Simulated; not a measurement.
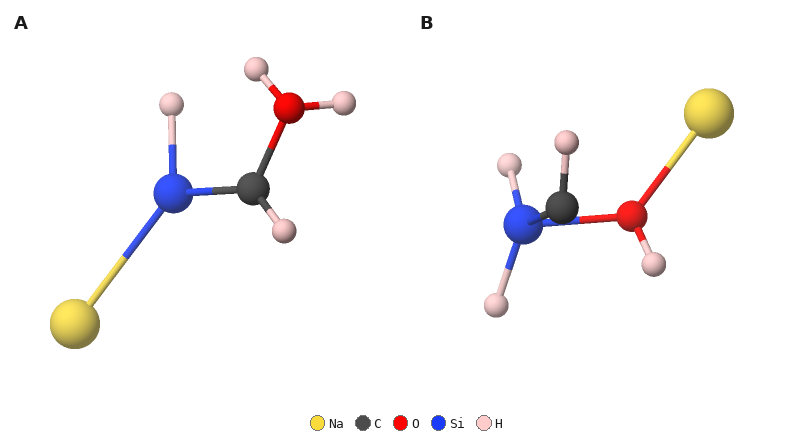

2 stationary structures of one formula. Charge +1, singlet. Geometries: PBE-D4/def2-SVP. Electronic energies: PBE-D4/def2-SVP, without zero-point energy. No frequency run is at hand to confirm each as a minimum. Each is one conformer, not always the lowest.

Which structure is the most stable?

A is lowest (C1); B lies 0.225 eV above it (C1).

Time and hardware: of two timed runs behind this (inputs of 8 atoms), the shorter needed 36 s of wall time and the longer 41 s, on 2 threads of Intel Xeon Platinum 8488C. The hosts were shared, and the program was a development build.
